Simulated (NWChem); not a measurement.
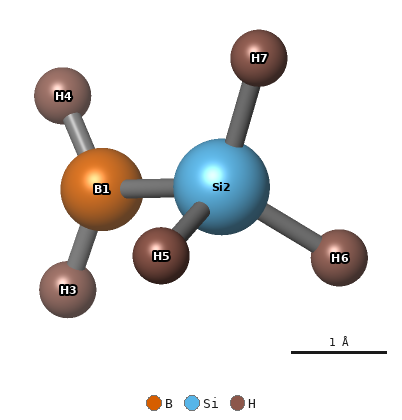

*The structure (ball-and-stick view, seen at a tilt; atoms are numbered from 1 in the order of the input).*

**Polarizability calculation, with input and output: BSiH5**

System: BSiH5.
Method: LC-PBE/IGLO-II, RKS (NWChem 7.3.0).

The run did not end well. The geometry comes from this level: PBE0-D4/def2-TZVP.

The input:
```
start bh5si
title "BH5Si polarizability"
memory stack 880 mb heap 220 mb global 1100 mb

geometry noautosym nocenter
   zmatrix
     B
     Si 1 2.009933
     H 1 1.19642 2 118.94554
     H 1 1.194994 3 117.45115 2 -179.99763
     H 2 1.492369 1 108.78924 4 121.71038
     H 2 1.492263 5 107.3331 1 -117.54871
     H 2 1.487359 6 108.28026 5 116.68502
   end
end

basis spherical
   B library iglo-ii
   Si library iglo-ii
   H library iglo-ii
end

dft
   xc xcampbe96 1.0 cpbe96 1.0 hfexch 1.0
   cam 0.30 cam_alpha 0.0 cam_beta 1.0
   mult 1
   grid medium
   convergence damp 98 ncydp 100 nodiis
   direct
   maxiter 75
   mulliken
   print low
end

property
   response 1 0.0773
end

task dft property
```

Run on 1 thread of Intel Xeon @ 2.90GHz (Ice Lake), 192 GiB of memory available, shared host.

Launched with:
```bash
nwchem bh5si.nw > bh5si.out
```

Log:
```
Northwest Computational Chemistry Package (NWChem) 7.3.0
             --------------------------------------------------------

           Job information
           ---------------

    nwchem branch   = 7.3.0
    use scalapack   = T
    input           = bh5si.nw
    prefix          = bh5si.
    data base       = ./bh5si.db
    status          = startup
    nproc           =        1

           Memory information
           ------------------

    heap     =     28835834 doubles =      220.0 Mbytes
    stack    =    115343359 doubles =      880.0 Mbytes
    global   =    144179200 doubles =     1100.0 Mbytes (distinct from heap & stack)
    total    =    288358393 doubles =     2200.0 Mbytes
    verify   = yes
    hardfail = no

           Directory information
           ---------------------

  0 permanent = .
  0 scratch   = .

                                NWChem Input Module
                                -------------------

                               BH5Si polarizability
                               --------------------

 Scaling coordinates for geometry "geometry" by  1.889725989
 (inverse scale =  0.529177249)

                             Geometry "geometry" -> ""
                             -------------------------

 Output coordinates in angstroms (scale by  1.889725989 to convert to a.u.)

  No.       Tag          Charge          X              Y              Z
 ---- ---------------- ---------- -------------- -------------- --------------
    1 B                    5.0000     0.00000000     0.00000000     0.00000000
    2 Si                  14.0000     0.00000000     0.00000000     2.00993300
    3 H                    1.0000     1.04696337     0.00000000    -0.57904104
    4 H                    1.0000    -0.99529768    -0.00004386    -0.66135708
    5 H                    1.0000     0.74267826    -1.20189298     2.49060701
    6 H                    1.0000     0.74161756     1.20247415     2.49046205
    7 H                    1.0000    -1.34677959    -0.00058826     2.64113913

      Atomic Mass
      -----------

      B                 11.009310
      Si                27.976930
      H                  1.007825

 Effective nuclear repulsion energy (a.u.)      47.5644526910

            Nuclear Dipole moment (a.u.)
            ----------------------------
        X                 Y               Z
 ---------------- ---------------- ----------------
     0.3575019725    -0.0000962733    65.2349891114

                                Z-matrix (user)
                                --------

 Units are Angstrom for bonds and degrees for angles

      Type          Name      I     J     K     L     M      Value
      ----------- --------  ----- ----- ----- ----- ----- ----------
    1 Stretch                  2     1                       2.00993
    2 Stretch                  3     1                       1.19642
    3 Bend                     3     1     2               118.94554
    4 Stretch                  4     1                       1.19499
    5 Bend                     4     1     3               117.45115
    6 Torsion                  4     1     3     2        -179.99763
    7 Stretch                  5     2                       1.49237
    8 Bend                     5     2     1               108.78924
    9 Torsion                  5     2     1     4         121.71038
   10 Stretch                  6     2                       1.49226
   11 Bend                     6     2     5               107.33310
   12 Torsion                  6     2     5     1        -117.54871
   13 Stretch                  7     2                       1.48736
   14 Bend                     7     2     6               108.28026
   15 Torsion                  7     2     6     5         116.68502

            XYZ format geometry
            -------------------
     7
 geometry
 B                     0.00000000     0.00000000     0.00000000
 Si                    0.00000000     0.00000000     2.00993300
 H                     1.04696337     0.00000000    -0.57904104
 H                    -0.99529768    -0.00004386    -0.66135708
 H                     0.74267826    -1.20189298     2.49060701
 H                     0.74161756     1.20247415     2.49046205
 H                    -1.34677959    -0.00058826     2.64113913

 ==============================================================================
                                internuclear distances
 ------------------------------------------------------------------------------
       center one      |      center two      | atomic units |  angstroms
 ------------------------------------------------------------------------------
    2 Si               |   1 B                |     3.79822  |     2.00993
    3 H                |   1 B                |     2.26091  |     1.19642
    4 H                |   1 B                |     2.25821  |     1.19499
    5 H                |   2 Si               |     2.82017  |     1.49237
    6 H                |   2 Si               |     2.81997  |     1.49226
    7 H                |   2 Si               |     2.81070  |     1.48736
 ------------------------------------------------------------------------------
                         number of included internuclear distances:          6
 ==============================================================================

 ==============================================================================
                                 internuclear angles
 ------------------------------------------------------------------------------
        center 1       |       center 2       |       center 3       |  degrees
 ------------------------------------------------------------------------------
    2 Si               |   1 B                |   3 H                |   118.95
    2 Si               |   1 B                |   4 H                |   123.60
    3 H                |   1 B                |   4 H                |   117.45
    1 B                |   2 Si               |   5 H                |   108.79
    1 B                |   2 Si               |   6 H                |   108.78
    1 B                |   2 Si               |   7 H                |   115.11
    5 H                |   2 Si               |   6 H                |   107.33
    5 H                |   2 Si               |   7 H                |   108.28
    6 H                |   2 Si               |   7 H                |   108.28
 ------------------------------------------------------------------------------
                            number of included internuclear angles:          9
 ==============================================================================

                      Basis "ao basis" -> "" (spherical)
                      -----
  [basis functions not shown]

 Summary of "ao basis" -> "" (spherical)
 ------------------------------------------------------------------------------
       Tag                 Description            Shells   Functions and Types
 ---------------- ------------------------------  ------  ---------------------
 B                          iglo-ii                 10       22   5s4p1d
 Si                         iglo-ii                 15       35   7s6p2d
 H                          iglo-ii                  4        6   3s1p

  pbe96 is a nonlocal functional; adding pw91lda local functional.
                              NWChem Property Module
                              ----------------------

                               BH5Si polarizability

                                 NWChem DFT Module
                                 -----------------

                               BH5Si polarizability

  int_init: cando_txs set to always be  F
  Caching 1-el integrals
   Time after variat. SCF:      1.0

     ---------------------------------------------
      Total Density - Mulliken Population Analysis
     ---------------------------------------------

    Atom       Charge   Shell Charges
 -----------   ------   -------------------------------------------------------
    1 B    5     4.89   0.99  0.80  0.19  0.76  0.51  0.07  0.48  0.89  0.18  0.01
    2 Si  14    13.75   0.91  0.83  0.24  0.90  1.08  0.74  0.61  0.22  1.27  2.76  1.72  1.25  1.14  0.09  0.01
    3 H    1     1.05   0.25  0.57  0.21  0.01
    4 H    1     1.05   0.25  0.57  0.21  0.01
    5 H    1     1.08   0.23  0.58  0.26  0.01
    6 H    1     1.08   0.23  0.58  0.26  0.01
    7 H    1     1.10   0.23  0.59  0.26  0.01
   Time prior to 1st pass:      1.0

           Memory utilization after 1st SCF pass:
           Heap Space remaining (MW):        0.00                 142
          Stack Space remaining (MW):      115.34           115342684

   convergence    iter        energy       DeltaE   RMS-Dens  Diis-err    time
 ---------------- ----- ----------------- --------- --------- ---------  ------
 d=98,ls=0.0          1   -316.7761079169 -3.64D+02  3.21D-03               4.6
 d=98,ls=0.0          2   -316.7767287464 -6.21D-04  3.14D-03               8.0
 d=98,ls=0.0          3   -316.7773366198 -6.08D-04  3.08D-03              11.8
 d=98,ls=0.0          4   -316.7779307297 -5.94D-04  3.02D-03              15.7
 d=98,ls=0.0          5   -316.7785120402 -5.81D-04  2.96D-03              19.7
  Resetting Diis
 d=98,ls=0.0          6   -316.7790809060 -5.69D-04  2.91D-03              23.5
 d=98,ls=0.0          7   -316.7796376634 -5.57D-04  2.85D-03              27.3
 d=98,ls=0.0          8   -316.7801826331 -5.45D-04  2.79D-03              31.1
 d=98,ls=0.0          9   -316.7807161443 -5.34D-04  2.74D-03              35.1
 d=98,ls=0.0         10   -316.7812384881 -5.22D-04  2.69D-03              39.2
 d=98,ls=0.0         11   -316.7817499557 -5.11D-04  2.64D-03              43.0
 d=98,ls=0.0         12   -316.7822508287 -5.01D-04  2.59D-03              46.6
 d=98,ls=0.0         13   -316.7827413618 -4.91D-04  2.54D-03              50.2
 d=98,ls=0.0         14   -316.7832218365 -4.80D-04  2.49D-03              53.7
 d=98,ls=0.0         15   -316.7836924837 -4.71D-04  2.45D-03              57.7
 d=98,ls=0.0         16   -316.7841535622 -4.61D-04  2.40D-03              61.3
 d=98,ls=0.0         17   -316.7846052962 -4.52D-04  2.36D-03              64.9
 d=98,ls=0.0         18   -316.7850479104 -4.43D-04  2.31D-03              68.5
 d=98,ls=0.0         19   -316.7854816208 -4.34D-04  2.27D-03              72.2
 d=98,ls=0.0         20   -316.7859066364 -4.25D-04  2.23D-03              75.9
 d=98,ls=0.0         21   -316.7863231656 -4.17D-04  2.19D-03              79.5
 d=98,ls=0.0         22   -316.7867314037 -4.08D-04  2.15D-03              83.1
 d=98,ls=0.0         23   -316.7871315354 -4.00D-04  2.11D-03              86.7
 d=98,ls=0.0         24   -316.7875237526 -3.92D-04  2.07D-03              90.2
 d=98,ls=0.0         25   -316.7879082277 -3.84D-04  2.03D-03              93.8
 d=98,ls=0.0         26   -316.7882851344 -3.77D-04  2.00D-03              97.3
 d=98,ls=0.0         27   -316.7886546417 -3.70D-04  1.96D-03             101.0
 d=98,ls=0.0         28   -316.7890169124 -3.62D-04  1.93D-03             104.7
 d=98,ls=0.0         29   -316.7893721054 -3.55D-04  1.89D-03             108.4
 d=98,ls=0.0         30   -316.7897203737 -3.48D-04  1.86D-03             112.2
 d=98,ls=0.0         31   -316.7900618637 -3.41D-04  1.83D-03             116.0
 d=98,ls=0.0         32   -316.7903967231 -3.35D-04  1.80D-03             120.0
 d=98,ls=0.0         33   -316.7907250920 -3.28D-04  1.77D-03             123.6
 d=98,ls=0.0         34   -316.7910471071 -3.22D-04  1.73D-03             127.2
 d=98,ls=0.0         35   -316.7913629028 -3.16D-04  1.70D-03             130.7
 d=98,ls=0.0         36   -316.7916726084 -3.10D-04  1.68D-03             134.2
 d=98,ls=0.0         37   -316.7919763488 -3.04D-04  1.65D-03             139.0
 d=98,ls=0.0         38   -316.7922742476 -2.98D-04  1.62D-03             144.4
 d=98,ls=0.0         39   -316.7925664243 -2.92D-04  1.59D-03             148.4
```

What the run reported:

```tsv
quantity	value
outcome	stopped at the time limit
wall time	2.5 min
peak memory	0.11 GiB
```

Diagnosis:

Some settings of this run were drawn to be unusual or wrong (damping set to 98). The run was cut off by its time limit, so the output is incomplete.
